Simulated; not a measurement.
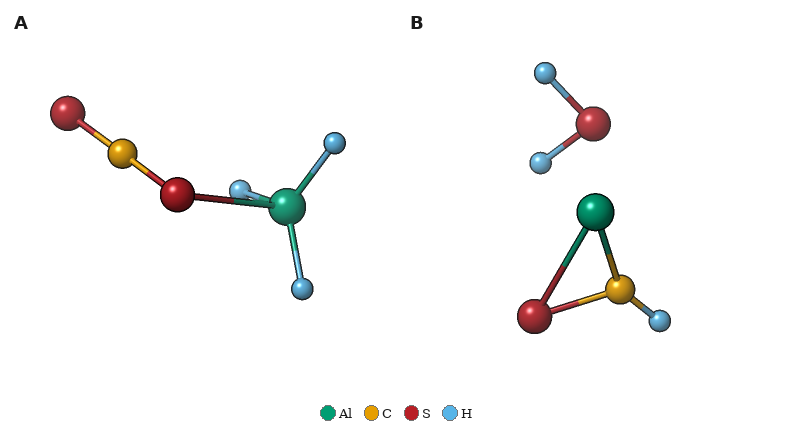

2 stationary structures of one formula. Geometries: PBE-D4/def2-SVP. Electronic energies: PBE-D4/def2-SVP, without zero-point energy. No frequency run is at hand to confirm each as a minimum. Each is one conformer, not always the lowest.

**Which is lowest in energy, and by how much?**

A is lowest (C1); B lies 0.667 eV above it (C1).

Timing: of two timed runs behind this (inputs of 7 atoms), the shorter needed 17 s of wall time and the longer 39 s, on 2 threads of AMD EPYC 7B13 or AMD EPYC 9R45. The hosts were shared with other jobs. The program was a development build.
